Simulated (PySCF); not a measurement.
```yaml
atoms:
  - { symbol: Ra, position_ang: [0.0000, 0.0000, -0.0103] }
  - { symbol: H, position_ang: [0.0000, 0.0000, 2.3197] }
```

These are results of PBE0/cc-pVTZ-DK/X2C, spin-free X2C-1e, Gaussian nucleus, at a bond length of 2.330 Å in PySCF, not measurements.

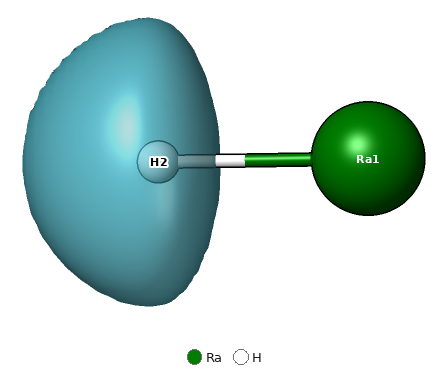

RaH (doublet). Isosurface of the electron localisation function at 0.8 (cyan), seen from one side. Core shells and regions of very low density are left out.

Q: Describe the localisation domains.

A: The surface consists of one region around a hydrogen nucleus.

Values along some short contacts:
Ra–H (2.33 Å): the ELF climbs to about 1 towards the hydrogen.
